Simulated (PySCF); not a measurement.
## NMR shielding calculation, with input and output: CuH

The run: NMR shielding calculation of CuH, SMILES [CuH]. Method and program: GIAO B3LYP/pcSseg-2 NMR shielding, non-relativistic, gas phase (PySCF 2.14.0).

The geometry comes from this level: PBE0-D3(BJ)/def2-SVP. Figures and captions count atoms from 1; the log counts them from 0 in places.

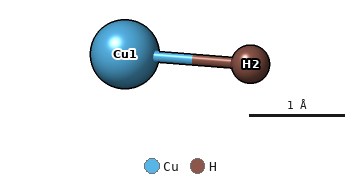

The structure (ball-and-stick view, seen at a tilt; atoms are numbered from 1 in the order of the input). Sticks mark near contacts.

## Input
```
{"job": {"kind": "nmr", "xc": "B3LYP", "basis": "pcSseg-2", "pop": false}, "charge": 0, "multiplicity": 1}
Cu     0.761770    -0.081632     0.006457
H     -0.712050    -0.006078    -0.028687
```

The first line tells a small driver script what to run in PySCF; the rest is the geometry in Å.

Launched with:
```bash
OMP_NUM_THREADS=1 python <driver script> task.json out
```

## The program's output
```
coarse grid: 9912 points
cycle   1  E = -1639.9101232880  dE =  7.740e-01  |g| = 4.011e+00  |ddm| = 1.752e+00
cycle   2  E = -1636.8771303508  dE =  3.033e+00  |g| = 8.155e+00  |ddm| = 3.257e+00
cycle   3  E = -1640.9655756303  dE = -4.088e+00  |g| = 1.562e+00  |ddm| = 1.828e+00
cycle   4  E = -1641.1812887354  dE = -2.157e-01  |g| = 2.394e-01  |ddm| = 6.213e-01
cycle   5  E = -1641.1856704284  dE = -4.382e-03  |g| = 7.841e-02  |ddm| = 1.718e-01
cycle   6  E = -1641.1869715160  dE = -1.301e-03  |g| = 4.749e-03  |ddm| = 5.997e-02
cycle   7  E = -1641.1869838885  dE = -1.237e-05  |g| = 5.543e-03  |ddm| = 1.437e-02
cycle   8  E = -1641.1869873671  dE = -3.479e-06  |g| = 2.183e-03  |ddm| = 3.181e-03
final grid: 18416 points
cycle   9  E = -1641.1869843358  dE =  2.860e-06  |g| = 6.799e-03  |ddm| = 2.198e-03
cycle  10  E = -1641.1869560094  dE =  2.833e-05  |g| = 2.131e-02  |ddm| = 7.224e-03
cycle  11  E = -1641.1869876690  dE = -3.166e-05  |g| = 2.339e-04  |ddm| = 5.257e-03
cycle  12  E = -1641.1869876755  dE = -6.493e-09  |g| = 6.367e-05  |ddm| = 1.269e-04
cycle  13  E = -1641.1869876761  dE = -6.032e-10  |g| = 1.199e-05  |ddm| = 4.237e-05
```

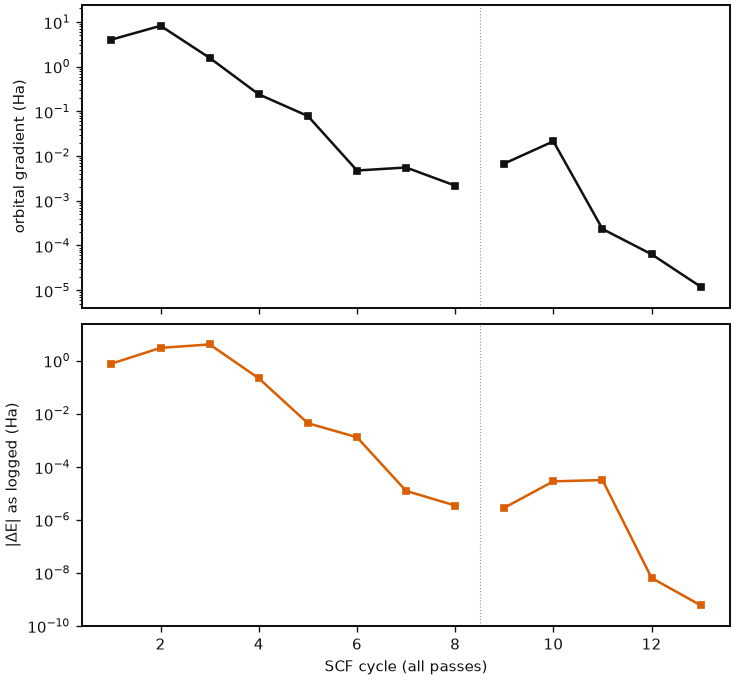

Convergence of the self-consistent field: orbital gradient and size of the energy change against the SCF cycle. The dotted line marks the change from a coarse to the final integration grid. The first 8 cycles use a coarse grid, the final grid takes over at cycle 9, and the field converges after 13 cycles in all.

```
converged SCF energy = -1641.1869876761

GIAO shielding tensors (ppm)
atom      isotropic    diamagn.    paramagn.     s11        s22        s33       span
  0 Cu    1657.838    2403.684    -745.847   1283.661   1283.661   2406.190   1122.529
  1 H       31.196      26.943       4.252     25.960     25.960     41.668     15.709
```

## Key numbers

| quantity | value |
| --- | --- |
| outcome | converged |
| total energy | −1641.186988 hartree |
| HOMO | −6.46 eV |
| LUMO | −2.16 eV |
| dipole moment | 2.62 D |
| isotropic shielding, Cu | 1657.8 ppm |
| isotropic shielding, H | 31.2 ppm |
| hardware | 1 CPU thread, shared host |
| wall time | 1.5 s |
| peak memory | 0.3 GiB |

Hardware used: one thread of Arm Neoverse V1. The machine was shared with other jobs.
